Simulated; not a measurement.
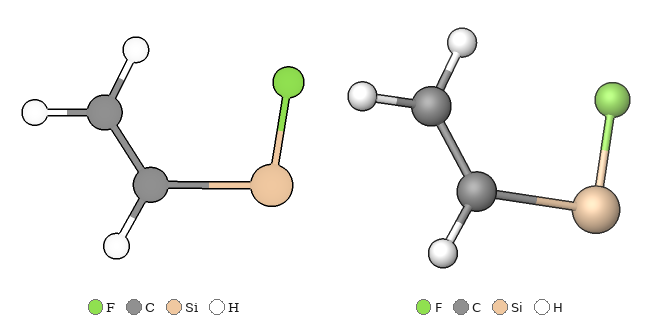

Both panels show the same species.

Computed geometry: PBE0-D4/def2-TZVP optimisation. No frequency run is at hand to confirm it as a minimum.

What does the picture show?

The molecule is C2H3FSi. This geometry has Cs symmetry. All atoms lie on one plane. Coordination: 2 C trigonal planar; 1 Si bent.

More results for the same structure follow; atom numbers are the same in all pictures, views and colours differ.

Shape

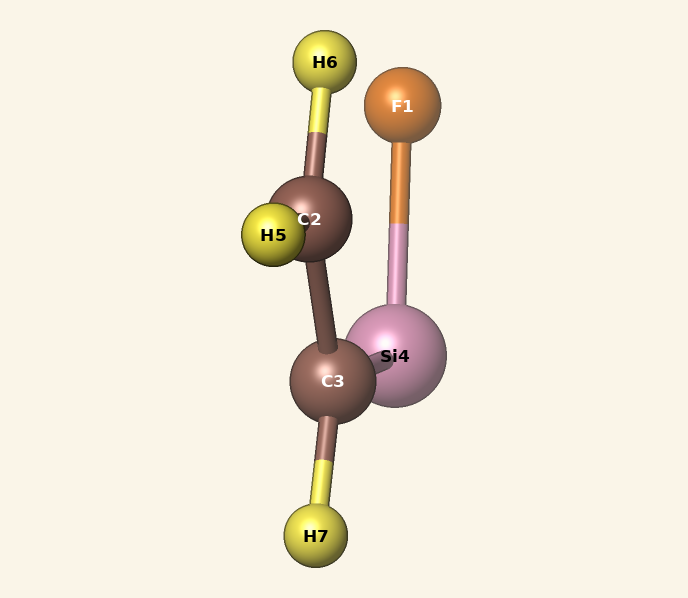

Si4 lies behind C3. The molecule seen a little off the C3–Si4 bond, C3 in front. Atoms fade into the background with distance from the viewer. No frequency run is at hand to confirm it as a minimum.

> What is the torsion angle C2–C3–Si4–F1? The sign is positive where the front bond must turn clockwise to cover the back bond.

0°, synperiplanar (eclipsed).

Dipole moment

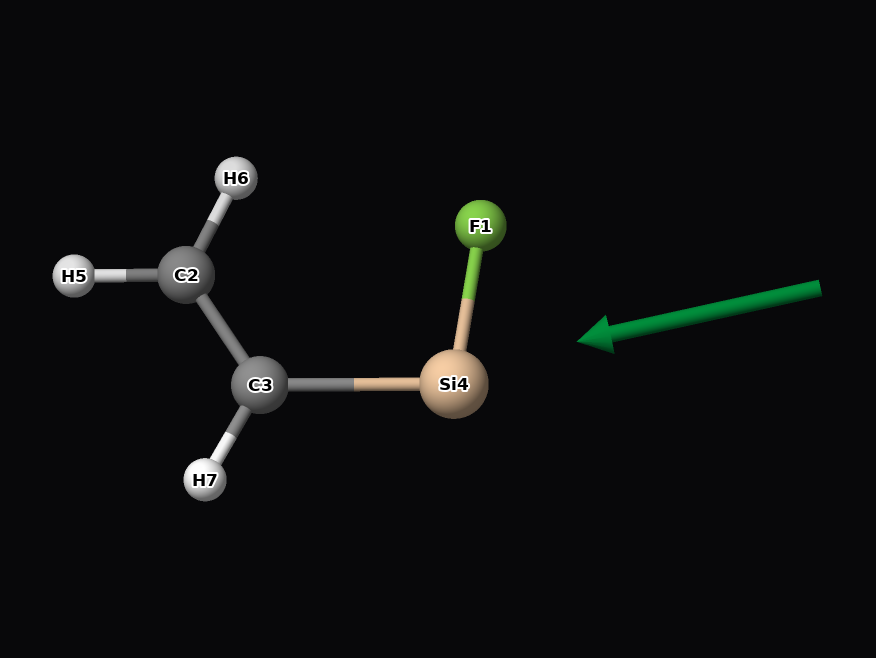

The arrow beside the molecule shows the direction of the dipole moment, from the negative to the positive end (its length means nothing). No frequency run is at hand to confirm it as a minimum. Level of theory: RKS PBE0-D4/def2-TZVP.

> Estimate the dipole moment.

1.88 D; it points from the side of F1 to the side of H5 (the outermost atoms at the two ends).

Charges

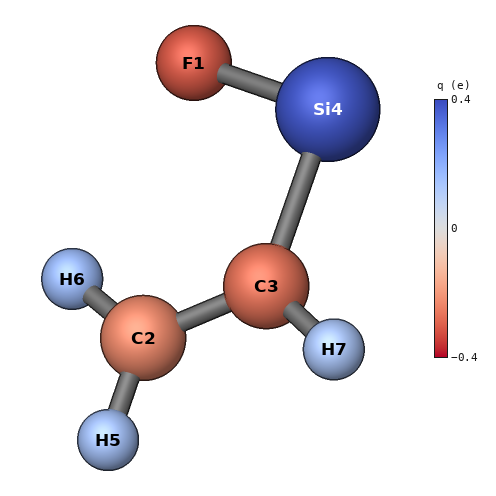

Atoms are coloured by their Mulliken charges. No frequency run is at hand to confirm it as a minimum. Properties computed with RKS PBE0-D4/def2-TZVP.

Give the Mulliken charges atom by atom.

```tsv
atom	value (e)
F1	−0.30
C2	−0.22
C3	−0.26
Si4	0.38
H5	0.14
H6	0.16
H7	0.12
```

Electronic properties

No frequency run is at hand to confirm it as a minimum. Method: RKS PBE0-D4/def2-TZVPP.

Computed properties:

- HOMO energy (Kohn–Sham orbital): −6.67 eV
- LUMO energy (Kohn–Sham orbital): −2.52 eV
- HOMO–LUMO gap: 4.15 eV
- dispersion correction: −11.0 kJ/mol

Mulliken values depend strongly on the basis set and can even reverse the polarity of a bond.

Wall times with 7 atoms in the input: PBE0-D4/def2-TZVPP, 2.4 s; PBE0-D4/def2-TZVP, 21 s. They ran on 2 threads of Arm Neoverse V2. Launch command: `dft run in.yaml --threads 2 --pin off --events-out ev --progress --plain --max-ram 4352MiB`. The times give a sense of scale, and aren't a controlled comparison. The hosts were shared, so the times are rough. The program was a development build.
